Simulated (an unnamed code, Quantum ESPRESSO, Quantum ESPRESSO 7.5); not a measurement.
# Y(0001), 4 layers, one monolayer of F on fcc sites: capacitance across a vacuum gap

How does the Fermi level of Y(0001), 4 layers, one monolayer of F on fcc sites move as charge is added against a counter-electrode?

Calculated with Quantum ESPRESSO 7.5; plane-wave DFT, PBE, GBRV ultrasoft pseudopotentials (geometry by the unnamed code with PAW datasets; geometry under PBE).

### 1. The structure

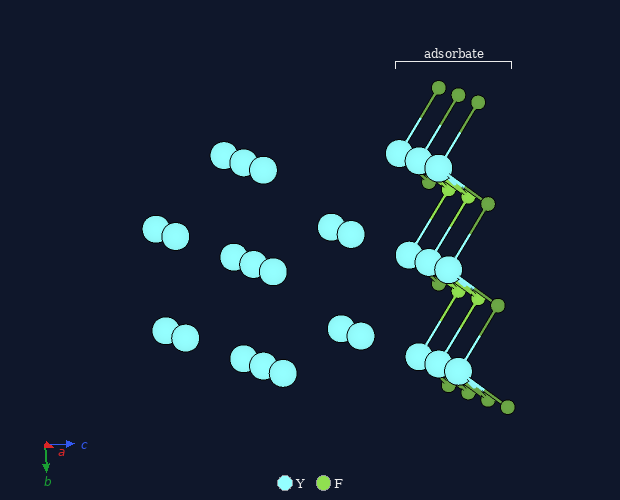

The cell as given, from the side, with the c axis across the page (yttrium teal, fluorine green). 2×2×1 cells are drawn. Some periodic images of atoms are drawn too.

The cell holds 5 atoms: 4 Y and 1 F. Its edges and angles: a = 3.650 Å, b = 3.650 Å, c = 26.601 Å, α = 90.0°, β = 90.0°, γ = 60.0°. It derives from Y. Vacuum lies along c.

Structure file:

```
Y F
1.0
     3.65000    0.00000    0.00000
     1.82500    3.16099    0.00000
     0.00000    0.00000   26.60122
Y F
4 1
Direct
  0.66667 0.66667 0.29322
  0.00000 0.00000 0.40100
  0.66667 0.66667 0.50878
  0.00000 0.00000 0.61656
  0.33333 0.33333 0.66499
```

This run has no spin polarisation although its electron count is odd. A spin-polarised state was not tried and may lie lower.

### 2. Relaxation with the unnamed code

The geometry comes first, from a plane-wave PAW code, so that the later runs on this slab share one structure.

The input, input.yaml:

```yaml
crystal:
  lattice:
    - [3.65, 0.0, 0.0]
    - [1.825, 3.1609927238, 0.0]
    - [0.0, 0.0, 26.601225]
  atoms:
    - { symbol: "Y", position: [0.6666666667, 0.6666666667, 0.2932195792] }
    - { symbol: "Y", position: [0.0, 0.0, 0.4009993901] }
    - { symbol: "Y", position: [0.6666666667, 0.6666666667, 0.508779201] }
    - { symbol: "Y", position: [0.0, 0.0, 0.6165590119] }
    - { symbol: F, position: [0.3333333333, 0.3333333333, 0.6649942153] }
kpoints:
  mp_grid: { grid: [6, 6, 1] }
hamiltonian:
  xc: pbe
scf:
  occupations: { method: fermi_dirac, width: 0.1 }
  convergence: { dr2_threshold: 1.0e-08 }
efield:
  axis: 3
  dipole_correction: true
  ramp_position: 0.97
  ramp_width: 0.04
relax:
  f_tol: 0.01
  constraints: [{ sites: [0, 1] }]
output:
  write_potential: true
  write_density: true
  volumetric_format: npy
```

Launch:

```sh
> dft run input.yaml --threads 2 --pin off --max-ram 4096MiB --backend cpu --events-out ev --progress --plain --runs-dir out
```

Numbers of over 12 decimals in the logs are rounded to 6 here.

The log of the run:

```text
Engine: dft, aarch64-unknown-linux-gnu
Pseudopotentials: kind: paw
Pseudopotential: Y, paw, valence charge 11, recommended cutoff 420 eV (normal), Y.paw
Pseudopotential: F, paw, valence charge 7, recommended cutoff 420 eV (normal), F.paw
Functional definition: PBE
  parameter kappa = 0.804
  parameter beta = 0.066725
  exchange = pbe_x(kappa = kappa, mu = beta*pi^2/3)
  correlation = pbe_c(beta = beta)
Crystal: 5 atoms, lattice volume = 306.915 Å³
Basis set: ecut = 420 eV, 5921 PW (Γ), exchange–correlation on 50×50×360 points (8 copies of the dense FFT grid, shifted against one another)
Bands: 31, of which v1, the nominal top of the filled ones, is band 26 counted from 1 (25 counted from 0)
Symmetry: 6 space group operations
Space group: P3m1 (ITA 156), of the structure as read, at distance tolerance 6.7e-5 Å
k-points: 7 of 36 (time reversal used)
Non-local potential: Y, projectors of the file, l = 0: 3, l = 1: 2, l = 2: 2, l = 3: 1
Non-local potential: F, projectors of the file, l = 0: 2, l = 1: 2, l = 2: 1
PAW form: soft (Blöchl's): semilocal exchange-correlation on the pseudo side does not see the compensation charge
PAW one-centre angular grid: Y, 590 points (default); XC on 64 Gauss nodes
PAW one-centre angular grid: F, 110 points (default); XC on 64 Gauss nodes
Initial density: superposition of atomic densities (neutral atoms: chi_scale 0, normalization atom), corrected by the library's trained network
Initial wavefunctions: pseudopotential atomic-orbital guess
Functional: x = pbe(κ = 0.804, μ = 0.219515), c = pbe(β = 0.066725)
SCF iter   1: F=—  HF=-16204.633632 eV  |F-HF|=—  |Δ(HF+E_count)|=         —  Δρ=7.78e-3  dr2=1.00e1  ethr=1.77e-3  p=0.002 e·Å  D=1.13e-3 V/Å  ΔV_dip=-0.03 eV  dr2_dipole=4.78e0  V_vac-E_F(+/−)=3.11/3.14 eV  ⟨swp⟩=8.4  Hψ=987  notcnv=0
efield: sawtooth ramp at fractional position 0.9700 (set: `efield.ramp_position`, or a place that a band, a saddle search or an elastic batch's reference lends), width 0.0400; the density the first Hamiltonian is built on has a dipole p = 0.002 e·Å; the dipole correction subtracts the counter field D = 1.13e-3 V/Å, which shifts the + side's vacuum level by -0.03 eV against the − side's; the planar-averaged density in the ramp window peaks in size at 7.5e-5 e/Å³
preconditioner: auto → LDOS  [metal: Δε(μ)=0.051 eV  Ē_g=3.971 eV  σ=0.100 eV  W_gap=0.13  n_scr=34 (ndim 8)  ℏωp=8.7 eV  f_vac=0.495  D(μ)=8.07/eV (n_scr^D=60)  β→1.0]
SCF iter   2: F=—  HF=-16204.501766 eV  |F-HF|=—  |Δ(HF+E_count)|=   1.32e-1  Δρ=2.17e-3  dr2=1.57e-1  ethr=1.77e-3  p=-0.044 e·Å  D=-2.62e-2 V/Å  ΔV_dip=0.70 eV  dr2_dipole=7.16e-2  V_vac-E_F(+/−)=3.94/3.25 eV  ⟨swp⟩=1.1  Hψ=274  notcnv=0
SCF iter   3: F=—  HF=-16204.499429 eV  |F-HF|=—  |Δ(HF+E_count)|=   2.34e-3  Δρ=7.57e-4  dr2=2.11e-2  ethr=3.08e-4  p=-0.039 e·Å  D=-2.32e-2 V/Å  ΔV_dip=0.62 eV  dr2_dipole=4.95e-3  V_vac-E_F(+/−)=3.91/3.29 eV  ⟨swp⟩=1.0  Hψ=217  notcnv=0
SCF iter   4: F=—  HF=-16204.499197 eV  |F-HF|=—  |Δ(HF+E_count)|=   2.32e-4  Δρ=2.12e-4  dr2=3.25e-4  ethr=4.13e-5  p=-0.037 e·Å  D=-2.17e-2 V/Å  ΔV_dip=0.58 eV  dr2_dipole=4.72e-6  V_vac-E_F(+/−)=3.90/3.32 eV  ⟨swp⟩=1.0  Hψ=217  notcnv=0
SCF iter   5: F=—  HF=-16204.499181 eV  |F-HF|=—  |Δ(HF+E_count)|=   1.64e-5  Δρ=8.67e-5  dr2=6.26e-5  ethr=6.38e-7  p=-0.036 e·Å  D=-2.13e-2 V/Å  ΔV_dip=0.57 eV  dr2_dipole=2.98e-5  V_vac-E_F(+/−)=3.91/3.34 eV  ⟨swp⟩=2.4  Hψ=375  notcnv=0
SCF iter   6: F=—  HF=-16204.499173 eV  |F-HF|=—  |Δ(HF+E_count)|=   7.58e-6  Δρ=3.92e-5  dr2=9.77e-6  ethr=1.23e-7  p=-0.035 e·Å  D=-2.08e-2 V/Å  ΔV_dip=0.55 eV  dr2_dipole=1.41e-7  V_vac-E_F(+/−)=3.91/3.36 eV  ⟨swp⟩=2.1  Hψ=351  notcnv=0
SCF iter   7: F=—  HF=-16204.499225 eV  |F-HF|=—  |Δ(HF+E_count)|=   5.20e-5  Δρ=1.30e-5  dr2=1.28e-6  ethr=1.92e-8  p=-0.035 e·Å  D=-2.06e-2 V/Å  ΔV_dip=0.55 eV  dr2_dipole=1.51e-8  V_vac-E_F(+/−)=3.91/3.36 eV  ⟨swp⟩=2.0  Hψ=369  notcnv=0
SCF iter   8: F=—  HF=-16204.499225 eV  |F-HF|=—  |Δ(HF+E_count)|=   1.81e-7  Δρ=6.06e-6  dr2=2.76e-7  ethr=2.51e-9  p=-0.035 e·Å  D=-2.04e-2 V/Å  ΔV_dip=0.54 eV  dr2_dipole=1.48e-8  V_vac-E_F(+/−)=3.91/3.36 eV  ⟨swp⟩=2.0  Hψ=362  notcnv=0
SCF iter   9: F=—  HF=-16204.499225 eV  |F-HF|=—  |Δ(HF+E_count)|=   2.75e-8  Δρ=1.87e-6  dr2=6.73e-8  ethr=5.41e-10  p=-0.035 e·Å  D=-2.04e-2 V/Å  ΔV_dip=0.54 eV  dr2_dipole=5.11e-10  V_vac-E_F(+/−)=3.91/3.37 eV  ⟨swp⟩=2.6  Hψ=342  notcnv=0
SCF iter  10: F=-16204.499225 eV  HF=-16204.499225 eV  |F-HF|=9.57e-10  |Δ(HF+E_count)|=   1.00e-8  Δρ=7.58e-7  dr2=3.86e-9  ethr=1.96e-11  p=-0.035 e·Å  D=-2.04e-2 V/Å  ΔV_dip=0.54 eV  dr2_dipole=7.05e-11  V_vac-E_F(+/−)=3.91/3.37 eV  ⟨swp⟩=7.7  Hψ=1467  notcnv=0
SCF 1 converged in 10 iterations: F = -16204.499225 eV  dr2 = 3.86e-9
  greatest PAW one-centre occupation: 0.994 electrons in one spin orbital (limit 2), on the Y atom at site 1 (counted from 0), in its partial waves of l = 0
relax step   1: F+E_penalty+E_count = -16204.49922546 eV  Δ(F+E_penalty+E_count) = +0.000e0 eV  max|allowed force component| = 6.811e-1 eV/Å  Δτ_max = 0.0000 Å  (10 SCF iters, accepted)
Initial density: handed on by an earlier stage of this run
Initial wavefunctions: those handed on with the density
iter 1 solved again at ethr=6.98e-4 eV; its pass at ethr=3.10e-3 eV (dr2=3.56e-1 eV) is discarded
SCF iter   1: F=—  HF=-16204.598330 eV  |F-HF|=—  |Δ(HF+E_count)|=         —  Δρ=4.74e-3  dr2=2.72e-1  ethr=6.98e-4  p=-0.035 e·Å  D=-2.04e-2 V/Å  ΔV_dip=0.54 eV  dr2_dipole=1.40e-1  V_vac-E_F(+/−)=3.88/3.34 eV  ⟨swp⟩=1.0  Hψ=793  notcnv=0
efield: sawtooth ramp at fractional position 0.9700 (set: `efield.ramp_position`, or a place that a band, a saddle search or an elastic batch's reference lends), width 0.0400; the density the first Hamiltonian is built on has a dipole p = -0.035 e·Å; the dipole correction subtracts the counter field D = -2.04e-2 V/Å, which shifts the + side's vacuum level by +0.54 eV against the − side's; the planar-averaged density in the ramp window peaks in size at 2.6e-6 e/Å³
preconditioner: auto → LDOS  [metal: Δε(μ)=0.033 eV  Ē_g=4.081 eV  σ=0.100 eV  W_gap=0.08  n_scr=34 (ndim 8)  ℏωp=8.7 eV  f_vac=0.498  D(μ)=8.83/eV (n_scr^D=72)  β→1.0]
SCF iter   2: F=—  HF=-16204.526862 eV  |F-HF|=—  |Δ(HF+E_count)|=   7.15e-2  Δρ=3.66e-3  dr2=3.26e-2  ethr=5.33e-4  p=0.057 e·Å  D=3.37e-2 V/Å  ΔV_dip=-0.90 eV  dr2_dipole=1.53e-3  V_vac-E_F(+/−)=2.47/3.36 eV  ⟨swp⟩=4.0  Hψ=495  notcnv=0
[...]
SCF iter   5: F=—  HF=-16204.545676 eV  |F-HF|=—  |Δ(HF+E_count)|=   1.62e-5  Δρ=1.95e-4  dr2=1.53e-4  ethr=1.73e-6  p=0.025 e·Å  D=1.46e-2 V/Å  ΔV_dip=-0.39 eV  dr2_dipole=3.68e-6  V_vac-E_F(+/−)=2.97/3.36 eV  ⟨swp⟩=2.0  Hψ=238  notcnv=0
SCF iter   6: F=—  HF=-16204.545662 eV  |F-HF|=—  |Δ(HF+E_count)|=   1.41e-5  Δρ=2.17e-5  dr2=4.07e-6  ethr=3.00e-7  p=0.024 e·Å  D=1.43e-2 V/Å  ΔV_dip=-0.38 eV  dr2_dipole=1.34e-7  V_vac-E_F(+/−)=2.98/3.36 eV  ⟨swp⟩=2.0  Hψ=363  notcnv=0
SCF iter   7: F=—  HF=-16204.545725 eV  |F-HF|=—  |Δ(HF+E_count)|=   6.22e-5  Δρ=8.46e-6  dr2=6.96e-7  ethr=7.98e-9  p=0.024 e·Å  D=1.43e-2 V/Å  ΔV_dip=-0.38 eV  dr2_dipole=1.27e-8  V_vac-E_F(+/−)=2.98/3.36 eV  ⟨swp⟩=2.0  Hψ=371  notcnv=0
SCF iter   8: F=—  HF=-16204.545725 eV  |F-HF|=—  |Δ(HF+E_count)|=   1.79e-7  Δρ=4.38e-6  dr2=2.14e-7  ethr=1.36e-9  p=0.024 e·Å  D=1.43e-2 V/Å  ΔV_dip=-0.38 eV  dr2_dipole=2.95e-8  V_vac-E_F(+/−)=2.98/3.36 eV  ⟨swp⟩=2.4  Hψ=370  notcnv=0
SCF iter   9: F=-16204.545725 eV  HF=-16204.545725 eV  |F-HF|=2.58e-9  |Δ(HF+E_count)|=   1.66e-8  Δρ=7.55e-7  dr2=5.64e-9  ethr=1.96e-11  p=0.024 e·Å  D=1.43e-2 V/Å  ΔV_dip=-0.38 eV  dr2_dipole=1.27e-9  V_vac-E_F(+/−)=2.98/3.36 eV  ⟨swp⟩=7.9  Hψ=1581  notcnv=0
SCF 3 converged in 9 iterations: F = -16204.545725 eV  dr2 = 5.64e-9
relax step   3: F+E_penalty+E_count = -16204.54572473 eV  Δ(F+E_penalty+E_count) = -2.501e-2 eV  max|allowed force component| = 9.204e-2 eV/Å  Δτ_max = 0.0554 Å  (9 SCF iters, accepted)
SCF iter   1: F=—  HF=-16204.546982 eV  |F-HF|=—  |Δ(HF+E_count)|=         —  Δρ=3.81e-4  dr2=2.86e-3  ethr=3.72e-5  p=0.024 e·Å  D=1.43e-2 V/Å  ΔV_dip=-0.38 eV  dr2_dipole=1.84e-3  V_vac-E_F(+/−)=2.99/3.37 eV  ⟨swp⟩=2.6  Hψ=416  notcnv=0
efield: sawtooth ramp at fractional position 0.9700 (set: `efield.ramp_position`, or a place that a band, a saddle search or an elastic batch's reference lends), width 0.0400; the density the first Hamiltonian is built on has a dipole p = 0.024 e·Å; the dipole correction subtracts the counter field D = 1.43e-2 V/Å, which shifts the + side's vacuum level by -0.38 eV against the − side's; the planar-averaged density in the ramp window peaks in size at 1.8e-6 e/Å³
preconditioner: auto → LDOS  [metal: Δε(μ)=0.042 eV  Ē_g=4.104 eV  σ=0.100 eV  W_gap=0.10  n_scr=34 (ndim 8)  ℏωp=8.7 eV  f_vac=0.499  D(μ)=8.91/eV (n_scr^D=72)  β→1.0]
SCF iter   2: F=—  HF=-16204.546536 eV  |F-HF|=—  |Δ(HF+E_count)|=   4.47e-4  Δρ=2.19e-4  dr2=1.24e-4  ethr=5.60e-6  p=0.018 e·Å  D=1.05e-2 V/Å  ΔV_dip=-0.28 eV  dr2_dipole=5.48e-6  V_vac-E_F(+/−)=3.08/3.36 eV  ⟨swp⟩=2.0  Hψ=329  notcnv=0
SCF iter   3: F=—  HF=-16204.546523 eV  |F-HF|=—  |Δ(HF+E_count)|=   1.27e-5  Δρ=1.10e-4  dr2=6.48e-5  ethr=2.44e-7  p=0.018 e·Å  D=1.08e-2 V/Å  ΔV_dip=-0.29 eV  dr2_dipole=8.83e-6  V_vac-E_F(+/−)=3.07/3.36 eV  ⟨swp⟩=2.0  Hψ=371  notcnv=0
SCF iter   4: F=—  HF=-16204.546552 eV  |F-HF|=—  |Δ(HF+E_count)|=   2.93e-5  Δρ=3.86e-5  dr2=2.31e-5  ethr=1.27e-7  p=0.018 e·Å  D=1.06e-2 V/Å  ΔV_dip=-0.28 eV  dr2_dipole=6.51e-6  V_vac-E_F(+/−)=3.08/3.36 eV  ⟨swp⟩=2.0  Hψ=344  notcnv=0
SCF iter   5: F=—  HF=-16204.546566 eV  |F-HF|=—  |Δ(HF+E_count)|=   1.42e-5  Δρ=2.62e-5  dr2=4.11e-6  ethr=4.53e-8  p=0.018 e·Å  D=1.06e-2 V/Å  ΔV_dip=-0.28 eV  dr2_dipole=5.76e-7  V_vac-E_F(+/−)=3.08/3.36 eV  ⟨swp⟩=2.0  Hψ=238  notcnv=0
SCF iter   6: F=—  HF=-16204.546624 eV  |F-HF|=—  |Δ(HF+E_count)|=   5.80e-5  Δρ=5.22e-6  dr2=2.56e-7  ethr=8.06e-9  p=0.018 e·Å  D=1.05e-2 V/Å  ΔV_dip=-0.28 eV  dr2_dipole=1.67e-8  V_vac-E_F(+/−)=3.08/3.36 eV  ⟨swp⟩=2.0  Hψ=369  notcnv=0
SCF iter   7: F=—  HF=-16204.546624 eV  |F-HF|=—  |Δ(HF+E_count)|=   2.90e-8  Δρ=1.63e-6  dr2=3.26e-8  ethr=5.03e-10  p=0.018 e·Å  D=1.05e-2 V/Å  ΔV_dip=-0.28 eV  dr2_dipole=2.99e-9  V_vac-E_F(+/−)=3.08/3.36 eV  ⟨swp⟩=2.0  Hψ=290  notcnv=0
SCF iter   8: F=-16204.546624 eV  HF=-16204.546624 eV  |F-HF|=2.84e-9  |Δ(HF+E_count)|=   1.39e-8  Δρ=6.28e-7  dr2=4.23e-9  ethr=1.96e-11  p=0.018 e·Å  D=1.05e-2 V/Å  ΔV_dip=-0.28 eV  dr2_dipole=4.09e-10  V_vac-E_F(+/−)=3.08/3.36 eV  ⟨swp⟩=8.6  Hψ=1432  notcnv=0
SCF 4 converged in 8 iterations: F = -16204.546624 eV  dr2 = 4.23e-9
relax step   4: F+E_penalty+E_count = -16204.54662449 eV  Δ(F+E_penalty+E_count) = -8.998e-4 eV  max|allowed force component| = 4.946e-3 eV/Å  Δτ_max = 0.0154 Å  (8 SCF iters, accepted)
NSCF: frozen V_eff on 7 k-points
the band table was solved once a step of the walk had ended and its energy, with any forces and stress, was formed, with the checks that follow a solve (1009 applications of the Hamiltonian). They found nothing against the state; the energy, forces and stress were not computed again (output.eigenvalues in the input reference)
WARN: The input density's exchange-correlation potential varies sharply where the density is thin. Do not read a vacuum level from v_tot or v_xc, or from such a field of the output density. On a cell that repeats whose density bears no net charge and no dipole along the vacuum's axis use v_es (v_loc + v_h of the components); under efield.dipole_correction with no amplitude use v_es + v_field, which holds any external [...]
SCF converged after 8 iterations
Free energy (F): -16204.546624 eV
Harris-Foulkes:  -16204.546624 eV  (|F-HF|=2.84e-9)
Internal energy: -16204.265483 eV  (E = F + TS)
E sigma→0 (E₀):  -16204.406054 eV
Entropy (-TS):   -0.281141 eV (-56.228 meV/atom)
Fermi energy:    2.562755 eV
Dipole field:    D = 0.010458 V/Å  (p = 0.017738 e·Å, saw-weighted, corrected)
Work function:   Φ+ = 3.0845 eV   Φ− = 3.3627 eV
Levels:          The Fermi level and band energies are counted from a zero that moves with the ramp; work functions are not
--- Per-component energies (eV) ---
  E_band       = -866.261308
  E_kinetic    = 1421.855814
  E_local      = -29419.440983  (includes V_loc(G=0)·N_el)
  E_nonlocal   = 273.379863
  E_hartree    = 14015.646808
  E_xc         = -770.351580
  E_vxc        = -894.735717  (∫ρ·V_xc dr)
  E_paw        = -11501.615396  (= ΣΔE_a)
  E_vpaw       = -278.706838  (= ΣTr[D̂ρ^β])
  E_aug_tail   = 0.002065  (compensation charges beyond the density's cutoff)
  E_efield     = 0.000093  (sawtooth field / dipole correction)
  E_vefield    = 0.093500  (∫n·V_field dr)
  E_ewald      = 9776.257833
  E_smearing   = -0.281141  (= −TS)
  E_closure    = -0.000000  (closes the sum)
  Σ components = -16204.546624   (vs F -16204.546624, Δ=0.00e0)
--- Forces (eV/Å), atoms counted from 1 ---
  atom   1  Y      0.00000000     0.00000000     0.18433208
  atom   2  Y     -0.00000000    -0.00000000    -0.18533181
  atom   3  Y      0.00000000     0.00000000    -0.00185740
  atom   4  Y      0.00000000     0.00000000    -0.00209856
  atom   5  F     -0.00000000     0.00000000     0.00494613
  max |Σ_I F_I| component: 9.55e-6 eV/Å
--- Band table (eV; the first three rows and the last of 7) ---
  k-point 0: bands = [... 22 lower, 0.1517, 1.2777, 2.7278, 3.3106, 3.8383, 4.1233, 4.1233, 4.2732, ... 1 higher]
  k-point 1: bands = [... 22 lower, 0.6447, 1.6838, 2.6988, 2.9157, 3.4436, 3.4829, 3.7994, 4.0939, ... 1 higher]
  k-point 2: bands = [... 22 lower, 1.3786, 1.9901, 2.2844, 2.5688, 2.7162, 2.9336, 3.7028, 3.8479, ... 1 higher]
  k-point 6: bands = [... 22 lower, 1.9829, 2.1215, 2.2108, 2.4531, 2.5657, 2.9996, 3.0439, 3.0487, ... 1 higher]
--- Relaxed structure (4 steps of the walk, 4 accepted, 0 SCFs on fresh bases) ---
  F+E_penalty+E_count = -16204.54662449 eV   max|allowed force component| = 4.946e-3 eV/Å
  atoms:
    - { symbol: Y, position: [0.666667, 0.666667, 0.2932195792] }
    - { symbol: Y, position: [-1.850371707762447e-17, -1.8503717077624468e-17, 0.400999] }
    - { symbol: Y, position: [0.666667, 0.666667, 0.509733] }
    - { symbol: Y, position: [-1.850371707762449e-17, -1.8503717077624437e-17, 0.617147] }
    - { symbol: F, position: [0.333333, 0.333333, 0.660353] }
```

Run time: 10 s. Hardware: 2 threads of Arm Neoverse V2, shared host; peak memory 0.48 GiB; 20 s of CPU time.

The steps of the relaxation:

| step | energy less that of the first step (eV) | largest force component (eV/Å) |
| --- | --- | --- |
| 1 | 0.0000 | 0.6811 |
| 2 | -0.0215 | 0.4708 |
| 3 | -0.0465 | 0.0920 |
| 4 | -0.0474 | 0.0049 |

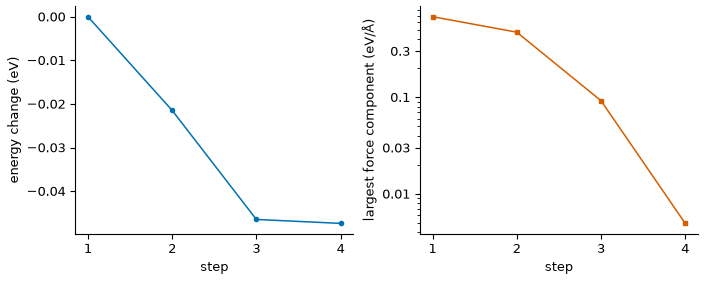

Energy and largest force along the relaxation.

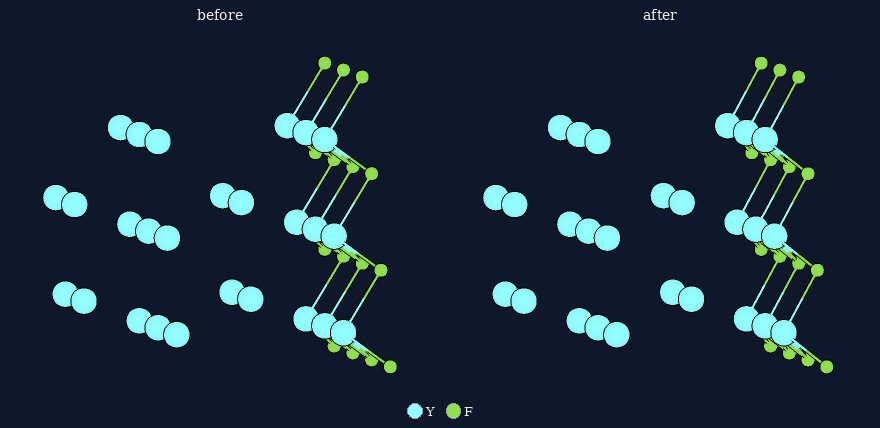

Before and after, at one scale.

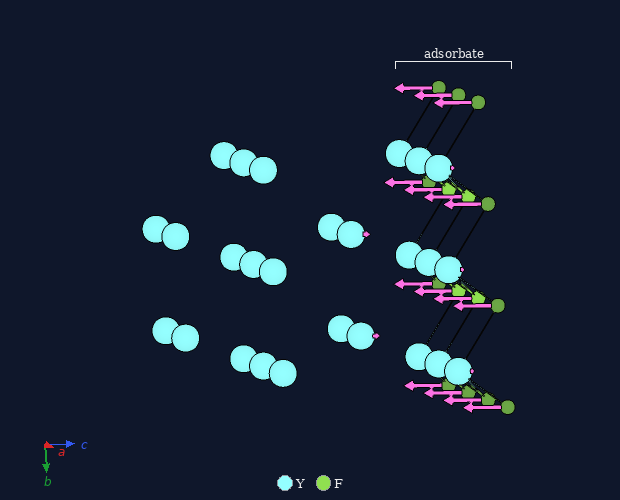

Displacements in the relaxation, exaggerated; the longest in the cell stands for 0.12 Å. 2×2×1 cells are drawn. Some periodic images of atoms are drawn too.

The atoms that moved most (Å):

| atom | dx | dy | dz | length |
| --- | --- | --- | --- | --- |
| F5 | 0.000 | 0.000 | -0.123 | 0.123 |
| Y3 | 0.000 | 0.000 | 0.025 | 0.025 |
| Y4 | 0.000 | 0.000 | 0.016 | 0.016 |

Final coordinates:

```xyz
5
Lattice="3.6500 0.0000 0.0000 1.8250 3.1610 0.0000 0.0000 0.0000 26.6012" Properties=species:S:1:pos:R:3
Y     3.6500    2.1073    7.8000
Y     0.0000    0.0000   10.6671
Y     3.6500    2.1073   13.5595
Y     0.0000    0.0000   16.4169
F     1.8250    1.0537   17.5662
```

The relaxation lowers the energy by 9 meV an atom. Held were the atoms numbered 1 and 2; the forces quoted are those on the free ones.

Numbers from this step:

```
free energy                     : -16204.5466 eV
energy at zero smearing         : -16204.4061 eV
smearing term TS                : 0.2811 eV
Fermi energy                    : 2.563 eV
symmetry operations             : 6
work function of the upper face : 3.084 eV
work function of the lower face : 3.363 eV
dipole along the normal         : 0.01774 e·Å
```

[end of part 1 of 6]

[Logs are printed without paths, hosts, clocks, repeated set-up lines and the standing remarks that a program may print on its own settings, such as how far it seeks lower states.]

[Hosts, paths, dates, database ids (printed as entryN), source tags and the programs' standing remarks are cut or masked in the printed files.]

[Maps of the electrostatic potential energy from the unnamed code leave out the sawtooth potential of an applied field or a dipole correction, so their vacuum need not be flat; planar profiles and work functions include it.]
